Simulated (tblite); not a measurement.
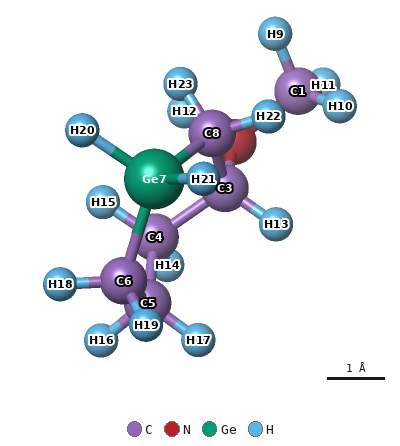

**Figure 1.** The input geometry (ball-and-stick view, seen at a tilt; atoms are numbered from 1 in the order of the input). Sticks mark near contacts. Bond lengths as drawn: C–C 1.50 to 1.52 Å, C–Ge 1.93 to 1.95 Å, C–H 1.10 to 1.14 Å, C–N 1.44 to 1.45 Å, Ge–H 1.54 to 1.57 Å and H–N 1.03 Å.

**Geometry relaxation of C6H15GeN**

- system: C6H15GeN
- method: GFN2-xTB geometry optimisation, gas phase (tblite 0.8.0)

It belongs to a series of runs on one base structure; here: H on C replaced by NHCH3.

### Input
```
{"job": {"kind": "relax", "xc": "GFN2-xTB", "basis": "xTB"}, "charge": 0, "multiplicity": 1}
C      3.003500     0.503800    -0.101900
N      1.949300    -0.348500    -0.590600
C      0.724500    -0.259200     0.176300
C     -0.243000    -1.218600    -0.489700
C     -1.455500    -1.528900     0.353900
C     -2.457900    -0.411700     0.443000
Ge    -1.675500     1.343400     0.255400
C      0.257300     1.170700     0.049600
H      2.991500     1.425700    -0.746500
H      2.823300     0.874700     0.929600
H      3.982000     0.022300    -0.239200
H      1.756700    -0.137400    -1.581800
H      0.878800    -0.523600     1.246800
H      0.336000    -2.197100    -0.530500
H     -0.488700    -0.899300    -1.517900
H     -1.972800    -2.390200    -0.153700
H     -1.214800    -1.904000     1.364100
H     -3.218300    -0.545200    -0.361100
H     -3.020100    -0.515300     1.415700
H     -2.235000     1.998500    -1.024900
H     -2.004700     2.265000     1.487800
H      0.738100     1.761300     0.848400
H      0.540600     1.540700    -0.949600
```

The first line tells a small driver script what to run in tblite; the rest is the geometry in Å.

Hardware: 1 CPU thread, shared host.

Run as:
```bash
OMP_NUM_THREADS=1 python <driver script> task.json out
```

### What the program printed
```
step      E/eV     max force
  0    -688.44808    2.046
  1    -688.71325    0.816
  2    -688.81410    0.610
  3    -688.86977    0.442
  4    -688.89991    0.384
  5    -688.91916    0.386
  6    -688.93982    0.346
  7    -688.95804    0.311
  8    -688.97245    0.293
  9    -688.98206    0.193
 10    -688.99070    0.245
 11    -689.00040    0.245
 12    -689.01087    0.268
 13    -689.01992    0.203
 14    -689.02671    0.187
 15    -689.03286    0.182
 16    -689.03946    0.216
 17    -689.04595    0.214
 18    -689.05164    0.177
 19    -689.05653    0.177
 20    -689.06153    0.202
 21    -689.06782    0.296
 22    -689.07542    0.294
 23    -689.08285    0.193
 24    -689.08887    0.166
 25    -689.09308    0.121
 26    -689.09613    0.113
 27    -689.09898    0.116
 28    -689.10173    0.124
 29    -689.10448    0.124
 30    -689.10742    0.132
 31    -689.11050    0.140
 32    -689.11372    0.148
 33    -689.11731    0.151
 34    -689.12136    0.169
 35    -689.12574    0.166
 36    -689.13015    0.142
 37    -689.13418    0.135
 38    -689.13785    0.144
 39    -689.14165    0.202
 40    -689.14567    0.194
 41    -689.15104    0.177
 42    -689.15883    0.173
 43    -689.16412    0.142
 44    -689.16994    0.187
 45    -689.17591    0.190
 46    -689.18243    0.152
 47    -689.18931    0.199
 48    -689.19206    0.300
 49    -689.20220    0.219
 50    -689.20857    0.159
 51    -689.21664    0.131
 52    -689.22020    0.119
 53    -689.22429    0.125
 54    -689.22796    0.103
 55    -689.23081    0.107
 56    -689.23276    0.101
 57    -689.23423    0.090
 58    -689.23546    0.090
 59    -689.23662    0.073
 60    -689.23771    0.068
 61    -689.23830    0.074
 62    -689.23902    0.075
 63    -689.23995    0.067
 64    -689.24097    0.062
 65    -689.24167    0.048
 66    -689.24207    0.040
 67    -689.24238    0.032
 68    -689.24271    0.032
 69    -689.24306    0.037
 70    -689.24335    0.041
 71    -689.24363    0.045
 72    -689.24398    0.042
 73    -689.24439    0.037
 74    -689.24475    0.035
 75    -689.24504    0.034
 76    -689.24534    0.039
 77    -689.24570    0.036
 78    -689.24612    0.044
 79    -689.24650    0.051
 80    -689.24682    0.046
 81    -689.24716    0.044
 82    -689.24752    0.037
 83    -689.24787    0.035
 84    -689.24820    0.046
 85    -689.24855    0.055
 86    -689.24892    0.051
 87    -689.24929    0.039
 88    -689.24961    0.032
 89    -689.24990    0.039
 90    -689.25020    0.048
 91    -689.25053    0.036
 92    -689.25087    0.040
 93    -689.25114    0.034
 94    -689.25138    0.032
 95    -689.25160    0.040
 96    -689.25191    0.046
 97    -689.25224    0.052
 98    -689.25257    0.039
 99    -689.25286    0.035
100    -689.25306    0.029
101    -689.25318    0.030
102    -689.25329    0.026
103    -689.25343    0.027
104    -689.25359    0.020
105    -689.25366    0.020
106    -689.25373    0.016
107    -689.25377    0.015
108    -689.25382    0.015
109    -689.25387    0.014
110    -689.25392    0.016
111    -689.25399    0.017
112    -689.25407    0.018
113    -689.25414    0.014
114    -689.25419    0.014
115    -689.25422    0.010
```

### Trajectory as extended XYZ (Å, eV, eV/Å), 5 of the 116 frames kept, from step=0 to step=115
```
23
Properties=species:S:1:pos:R:3:forces:R:3 step=0 energy=-688.44808
C     3.0035    0.5038   -0.1019    0.1590   1.5160  -0.7620
N     1.9493   -0.3485   -0.5906    0.5380  -1.0780   0.2230
C     0.7245   -0.2592    0.1763   -0.0420   0.2270  -0.6870
C    -0.2430   -1.2186   -0.4897    0.9960  -1.7230   0.4750
C    -1.4555   -1.5289    0.3539   -0.8270  -1.5220  -0.4460
C    -2.4579   -0.4117    0.4430   -1.7430  -0.3130   0.5690
Ge   -1.6755    1.3434    0.2554   -0.4410   1.3960   0.2130
C     0.2573    1.1707    0.0496   -0.3590   0.8700   0.6070
H     2.9915    1.4257   -0.7465    0.4970  -0.2660   0.5940
H     2.8233    0.8747    0.9296    0.3500  -0.6960  -0.5510
H     3.9820    0.0223   -0.2392   -0.2910   0.1050   0.3570
H     1.7567   -0.1374   -1.5818    0.0690  -0.2340   0.7140
H     0.8788   -0.5236    1.2468    0.1260  -0.0500  -0.7130
H     0.3360   -2.1971   -0.5305   -0.5400   0.9220  -0.4160
H    -0.4887   -0.8993   -1.5179   -0.0460  -0.0720   0.5380
H    -1.9728   -2.3902   -0.1537    0.3560   0.4230   0.4680
H    -1.2148   -1.9040    1.3641    0.3720   0.3230  -0.4350
H    -3.2183   -0.5452   -0.3611    0.3810   0.1570   0.5020
H    -3.0201   -0.5153    1.4157    0.3720   0.1930  -0.9060
H    -2.2350    1.9985   -1.0249    0.0380  -0.0230   0.4580
H    -2.0047    2.2650    1.4878    0.0360  -0.3520  -0.6630
H     0.7381    1.7613    0.8484    0.0120   0.0990  -0.6160
H     0.5406    1.5407   -0.9496   -0.0150   0.0960   0.4780
23
Properties=species:S:1:pos:R:3:forces:R:3 step=29 energy=-689.10448
C     3.0798    0.4703   -0.0780   -0.0340   0.0040   0.0460
N     2.0217   -0.4343   -0.4692   -0.0090  -0.0450  -0.0320
C     0.7070   -0.1997    0.1066   -0.0020   0.0160  -0.0050
C    -0.2653   -1.1994   -0.5355    0.0360  -0.0080   0.0860
C    -1.4290   -1.5337    0.3958   -0.0230   0.0210   0.0070
C    -2.5143   -0.4584    0.3909   -0.0090   0.0480  -0.0060
Ge   -1.7578    1.3747    0.2855    0.0260  -0.0870  -0.0250
C     0.1985    1.2473   -0.0268    0.0110  -0.0370  -0.0260
H     2.9884    1.4791   -0.5006    0.0260   0.0530  -0.0170
H     3.0863    0.5561    1.0054   -0.0040  -0.0210   0.1220
H     4.0327    0.0439   -0.3912   -0.0070   0.0130  -0.0450
H     1.9497   -0.4578   -1.4800    0.0020   0.0500  -0.1070
H     0.7996   -0.4362    1.1766    0.0030   0.0090  -0.0380
H     0.2945   -2.1113   -0.7524    0.0080  -0.0010   0.0060
H    -0.6373   -0.7920   -1.4840    0.0010  -0.0530   0.1110
H    -1.8730   -2.4927    0.1161    0.0080   0.0000  -0.0510
H    -1.0305   -1.6517    1.4059   -0.0250  -0.0030   0.0110
H    -3.1700   -0.6042   -0.4698    0.0260  -0.0260   0.0090
H    -3.1343   -0.5574    1.2833   -0.0290  -0.0220  -0.0530
H    -2.4140    2.1156   -0.8517   -0.0100   0.0630   0.0120
H    -2.0875    2.1649    1.5193    0.0190   0.0640   0.0690
H     0.7342    1.8938    0.6714   -0.0040  -0.0140  -0.0660
H     0.4160    1.6101   -1.0346   -0.0110  -0.0240  -0.0090
23
Properties=species:S:1:pos:R:3:forces:R:3 step=58 energy=-689.23546
C     3.0876    0.3930    0.0495    0.0340  -0.0510  -0.0170
N     2.0050   -0.3134   -0.6011   -0.0100  -0.0290   0.0180
C     0.6953   -0.1383    0.0116    0.0000  -0.0210   0.0210
C    -0.2136   -1.2983   -0.4124   -0.0180  -0.0080   0.0200
C    -1.4359   -1.4638    0.4926    0.0320  -0.0410  -0.0090
C    -2.5162   -0.4199    0.2162    0.0660  -0.0310   0.0170
Ge   -1.7464    1.3872    0.4111   -0.0540   0.0330   0.0180
C     0.0725    1.2186   -0.3287   -0.0230  -0.0180   0.0060
H     2.9385    1.4783    0.1432   -0.0070   0.0170  -0.0260
H     3.2190   -0.0209    1.0486   -0.0120  -0.0030   0.0540
H     4.0035    0.2190   -0.5135   -0.0050   0.0080  -0.0070
H     1.9535   -0.0394   -1.5769    0.0130  -0.0200  -0.0670
H     0.8525   -0.2138    1.0944   -0.0280   0.0310   0.0240
H     0.3880   -2.2084   -0.3869    0.0040  -0.0090   0.0410
H    -0.5474   -1.1559   -1.4433    0.0320   0.0490  -0.0030
H    -1.8500   -2.4659    0.3452   -0.0220   0.0190   0.0020
H    -1.1208   -1.3923    1.5386   -0.0020  -0.0170  -0.0450
H    -2.8841   -0.5400   -0.8047   -0.0100  -0.0140   0.0090
H    -3.3620   -0.5779    0.8849   -0.0210   0.0040  -0.0060
H    -2.5617    2.4124   -0.3393    0.0230   0.0260   0.0270
H    -1.7221    1.8469    1.8476    0.0090  -0.0360  -0.0170
H     0.7264    2.0157    0.0217    0.0020   0.0890   0.0160
H     0.0138    1.3040   -1.4154   -0.0070   0.0240  -0.0740
23
Properties=species:S:1:pos:R:3:forces:R:3 step=86 energy=-689.24892
C     3.0933    0.4004    0.0511    0.0020   0.0040  -0.0060
N     2.0025   -0.3211   -0.5679    0.0220  -0.0040  -0.0060
C     0.6854   -0.1126    0.0177    0.0260  -0.0040  -0.0010
C    -0.2014   -1.2956   -0.3930   -0.0050   0.0120  -0.0140
C    -1.4503   -1.4716    0.4696    0.0010  -0.0160   0.0040
C    -2.5190   -0.4152    0.2014    0.0230   0.0090   0.0000
Ge   -1.7370    1.3821    0.4316   -0.0140   0.0100   0.0060
C     0.0573    1.2321   -0.3731    0.0050  -0.0260   0.0010
H     2.9777    1.4952    0.0457    0.0030  -0.0120   0.0070
H     3.1869    0.0684    1.0861   -0.0100   0.0220  -0.0110
H     4.0152    0.1515   -0.4758   -0.0400   0.0080   0.0300
H     1.9682   -0.1044   -1.5597   -0.0130  -0.0220  -0.0150
H     0.8189   -0.1458    1.1064   -0.0030   0.0050   0.0020
H     0.4108   -2.1972   -0.3198    0.0000   0.0220   0.0000
H    -0.4923   -1.1764   -1.4396   -0.0190  -0.0060  -0.0050
H    -1.8715   -2.4625    0.2777    0.0020  -0.0200   0.0060
H    -1.1635   -1.4392    1.5242    0.0190   0.0070  -0.0040
H    -2.8859   -0.5223   -0.8210    0.0050   0.0080  -0.0140
H    -3.3710   -0.5756    0.8633    0.0070   0.0060  -0.0100
H    -2.5782    2.4580   -0.2071    0.0080   0.0230  -0.0030
H    -1.6331    1.7443    1.8891    0.0030   0.0020   0.0200
H     0.7084    2.0513   -0.0613   -0.0240  -0.0160  -0.0060
H    -0.0260    1.2832   -1.4626    0.0010  -0.0110   0.0200
23
Properties=species:S:1:pos:R:3:forces:R:3 step=115 energy=-689.25422
C     3.0700    0.4473    0.0427    0.0000   0.0030   0.0030
N     2.0112   -0.3515   -0.5344   -0.0030   0.0020   0.0010
C     0.6840   -0.1320    0.0199   -0.0050  -0.0020  -0.0030
C    -0.2069   -1.3042   -0.4091    0.0020  -0.0030  -0.0040
C    -1.4561   -1.4787    0.4524    0.0040  -0.0010  -0.0010
C    -2.5099   -0.4042    0.1939   -0.0010  -0.0080   0.0010
Ge   -1.7108    1.3795    0.4675   -0.0070  -0.0020  -0.0060
C     0.0653    1.2160   -0.3720   -0.0020   0.0040   0.0070
H     2.9710    1.5301   -0.1249   -0.0010   0.0010   0.0040
H     3.0921    0.2673    1.1177    0.0040   0.0050   0.0010
H     4.0193    0.1219   -0.3810    0.0020  -0.0020  -0.0080
H     1.9856   -0.2180   -1.5414   -0.0010  -0.0040   0.0010
H     0.7969   -0.1675    1.1118    0.0040  -0.0030  -0.0060
H     0.4006   -2.2092   -0.3464   -0.0010  -0.0010   0.0040
H    -0.5004   -1.1720   -1.4537    0.0010   0.0020  -0.0030
H    -1.8876   -2.4639    0.2520   -0.0050   0.0030  -0.0010
H    -1.1639   -1.4599    1.5059   -0.0080   0.0060   0.0020
H    -2.8641   -0.4844   -0.8361    0.0040   0.0000   0.0060
H    -3.3723   -0.5680    0.8407   -0.0020  -0.0030  -0.0030
H    -2.5413    2.4904   -0.1252    0.0020   0.0050   0.0000
H    -1.5768    1.6935    1.9347    0.0050   0.0010   0.0020
H     0.7248    2.0313   -0.0721    0.0030   0.0030  -0.0030
H    -0.0352    1.2632   -1.4597    0.0060  -0.0030   0.0070
```

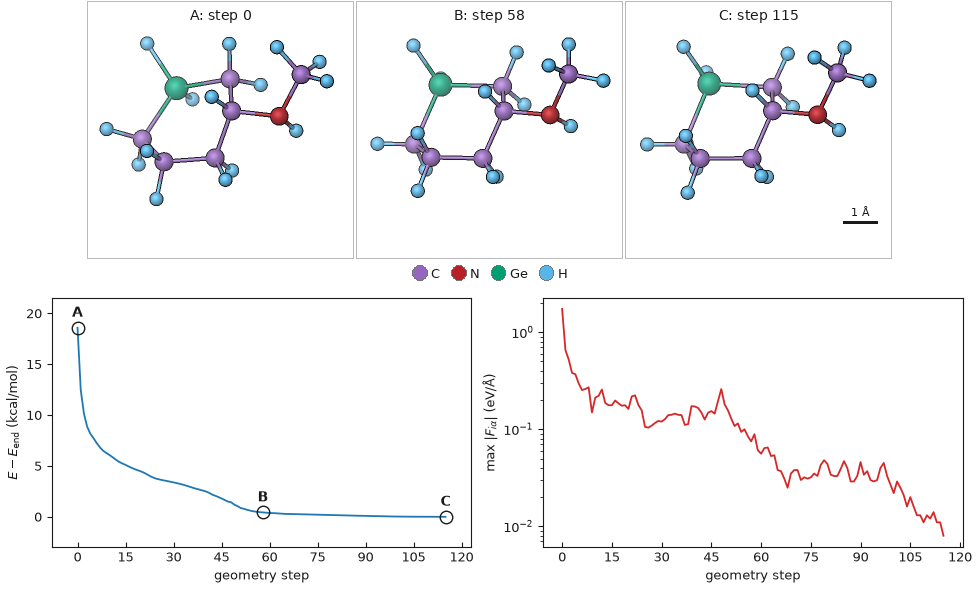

**Figure 2.** Frames of the relaxation (ball-and-stick view, seen at a tilt) above the curves, on which the letters mark them (steps are counted from 0).

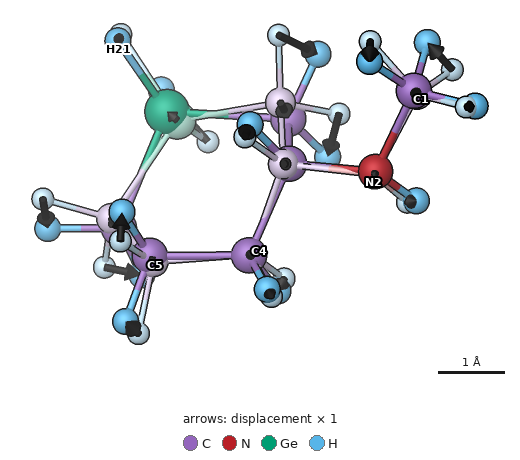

**Figure 3.** Start (faint) and end (solid) with the displacements as black arrows, at true length (ball-and-stick view, seen at a tilt). The two geometries are laid on each other by the best rigid fit. After 115 geometry steps the energy has fallen by 18.6 kcal/mol. Largest force component: 1.7 eV/Å at the start, 0.008 eV/Å at the end. The atom that moves furthest after the best rigid fit is H20 (1.07 Å). By element the largest moves are H 1.07 Å, C 0.47 Å, Ge 0.22 Å, N 0.08 Å. Among the contacts that change: Ge7–H21 1.574 → 1.506 Å, C4–H14 1.138 → 1.092 Å, C6–Ge7 1.931 → 1.974 Å, Ge7–H20 1.543 → 1.508 Å. Among the angles that change: N2–C1–H9 106.4° → 114.6°, N2–C3–C8 106.0° → 113.8°, C6–Ge7–C8 109.3° → 103.3°. (Atoms are counted from 1 in the order of the input.)

### Summary

```json
{"quantity": "outcome", "value": "converged"}
{"quantity": "total energy", "value": "−689.2542 eV"}
{"quantity": "wall time", "value": "0.85 s"}
{"quantity": "peak memory", "value": "0.18 GiB"}
```

Hardware used: one thread of Arm Neoverse V2. The machine was shared with other jobs.
